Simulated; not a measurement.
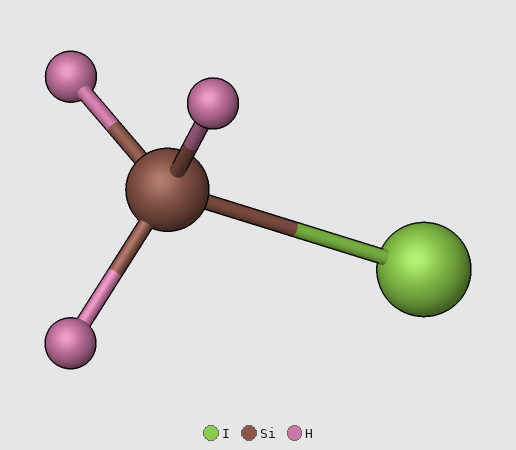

Harmonic vibrations computed with RKS PBE0-D4/def2-TZVP, core potentials on I at a stationary point of the same level.

Q: Minimum or transition state?

A: A minimum: no imaginary frequency, and the lowest mode lies at 364 cm⁻¹.

Q: How many vibrational modes are there, and where do they lie?

A: 9 modes: 364, 586, 587, 900, 939, 940, 2242, 2260, 2260 cm⁻¹.

Cost: the PBE0-D4/def2-TZVP vibrational analysis behind this (5 atoms in its input) needed 42 s of wall time on 8 threads of Intel Xeon at 2.5 GHz. The host was shared, so the time is rough. The program was a development build.
